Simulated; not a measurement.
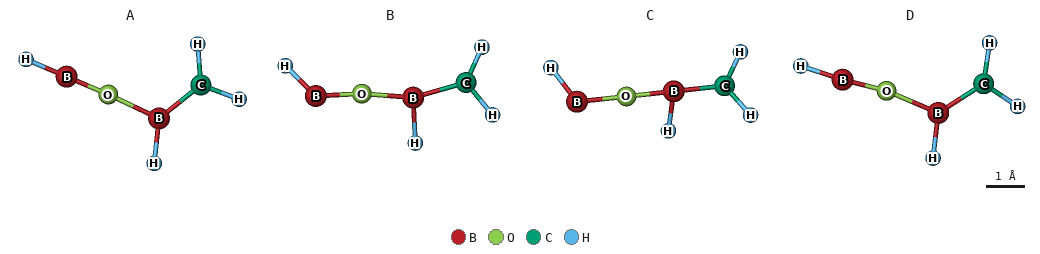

4 geometries from one relaxation of CH4B2O, in shuffled order. The picture is a ball-and-stick view, seen at a tilt.



Theory: RKS PBE-D4/def2-SVP. Set-up: force threshold 0.03 eV/Å; at most 250 steps.

Question: Put them in the order of the run, from the start to the converged end.

Answer: C, B, D, A. They are steps 0, 2, 5, 10, at +393.6 kJ/mol, +172.9 kJ/mol, +12.0 kJ/mol relative to the last. The energy falls by 393.6 kJ/mol in 10 geometry steps. The largest force component goes from 7.5 to 0.026 eV/Å. An H atom moves most after the best rigid fit: 0.94 Å. Largest moves by element: H 0.94 Å, B 0.76 Å, O 0.18 Å, C 0.10 Å. Some distances before and after: B–O 1.290 → 1.510 Å, B–O 1.348 → 1.225 Å, B–H 1.150 → 1.215 Å, B–C 1.386 → 1.441 Å. Bond angles that change, for instance: O–B–C 180.0° → 116.3°, O–B–H 117.9° → 179.7°, C–B–H 100.1° → 134.6°. Cost: 7 s on 2 threads of Intel Xeon 6975P-C, with other jobs on the host.
